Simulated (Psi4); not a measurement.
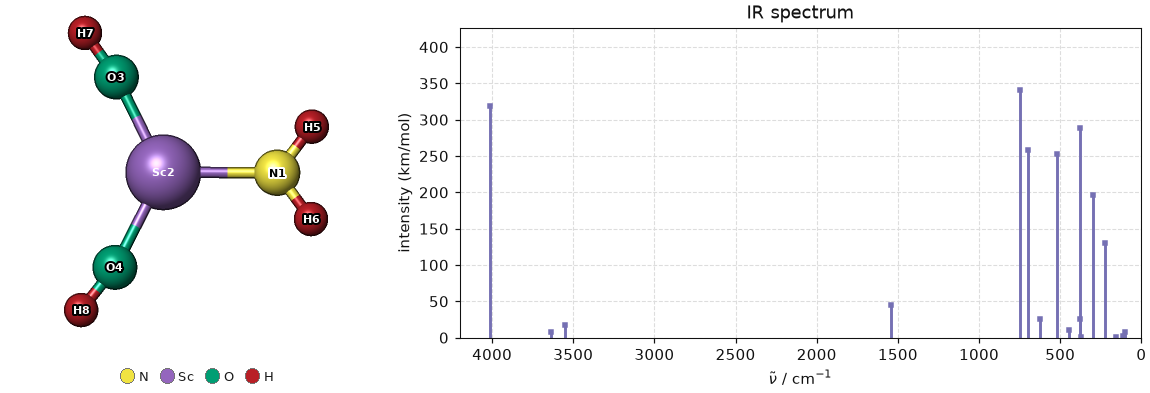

Infrared spectrum of ScNH₄O₂, SMILES [NH2][Sc]([OH])[OH], singlet. Unscaled harmonic wavenumbers and double-harmonic intensities, PBE0/def2-TZVP (dispersion D4), Psi4 1.11, at a geometry relaxed at this level, isolated molecule. Modes within 2 cm⁻¹ of each other count as one line, with their intensities summed.

Question: Which lines are the most intense?

Answer: 750.0 cm⁻¹ (341.4 km/mol), 4010.4 cm⁻¹ (318.6 km/mol) and 380.7 cm⁻¹ (288.9 km/mol).

Question: List the modes.

Answer:
| cm⁻¹ | km/mol |
| --- | --- |
| 99.9 | 7.9 |
| 116.0 | 2.3 |
| 155.9 | 0.3 |
| 226.5 | 129.7 |
| 300.7 | 196.2 |
| 373.5 | 1.3 |
| 378.2 | 25.9 |
| 380.7 | 288.9 |
| 449.0 | 10.5 |
| 518.0 | 252.8 |
| 627.1 | 26.1 |
| 700.4 | 258.8 |
| 750.0 | 341.4 |
| 1544.1 | 44.4 |
| 3548.4 | 17.4 |
| 3638.2 | 7.2 |
| 4010.4 (×2) | 318.6 |
